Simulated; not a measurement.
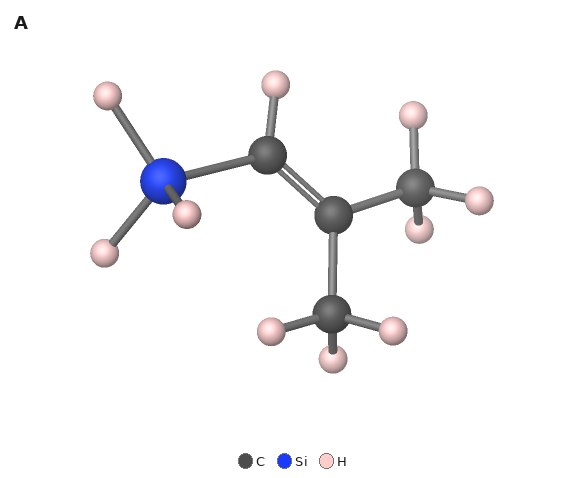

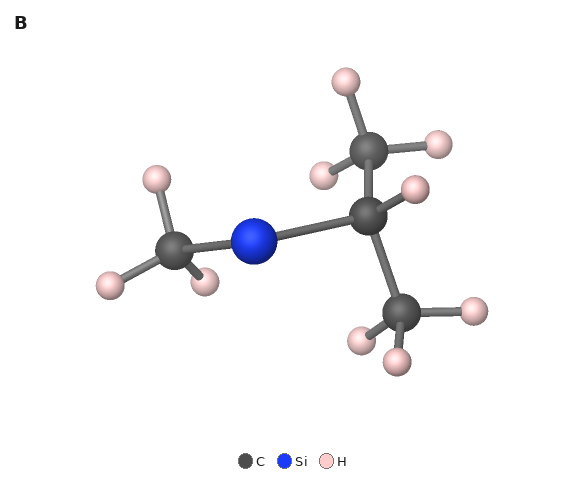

2 stationary structures of one formula. Geometries: PBE0-D4/def2-TZVP. Electronic energies: PBE0-D4/def2-TZVPP, without zero-point energy. Each is one conformer, not always the lowest.

How are they related?

Answer. They are constitutional isomers of C4H10Si: A `CC(C)=C[SiH3]`, B `C[Si]C(C)C`.

Which structure is the most stable?

Answer. A is lowest (a minimum); B lies 0.798 eV above it (a minimum).

Give E(B) − E(A) in eV at these levels too: PBE0-D4/def2-TZVPP; direct RPA on PBE orbitals (frozen core)/def2-TZVPP; ωB97M-V/def2-TZVPP; B3LYP-D4/def2-TZVPP; PBE-QIDH (frozen core)/def2-TZVPP; PBE0-D4/def2-QZVPP; B97M-V/def2-TZVPP; B2PLYP (frozen core)/def2-TZVPP.

| level | E(B) − E(A) (eV) |
| --- | --- |
| PBE0-D4/def2-TZVPP | +0.798 |
| direct RPA on PBE orbitals (frozen core)/def2-TZVPP | +0.782 |
| ωB97M-V/def2-TZVPP | +0.753 |
| B3LYP-D4/def2-TZVPP | +0.880 |
| PBE-QIDH (frozen core)/def2-TZVPP | +0.850 |
| PBE0-D4/def2-QZVPP | +0.796 |
| B97M-V/def2-TZVPP | +0.869 |
| B2PLYP (frozen core)/def2-TZVPP | +0.915 |

Run times: 16 timed runs behind this (inputs of 15 atoms) needed 4 to 16 s of wall time each (median 8.5 s), on 4 threads of Arm Neoverse V1 or Arm Neoverse V2. The hosts were shared with other jobs. The program was a development build.
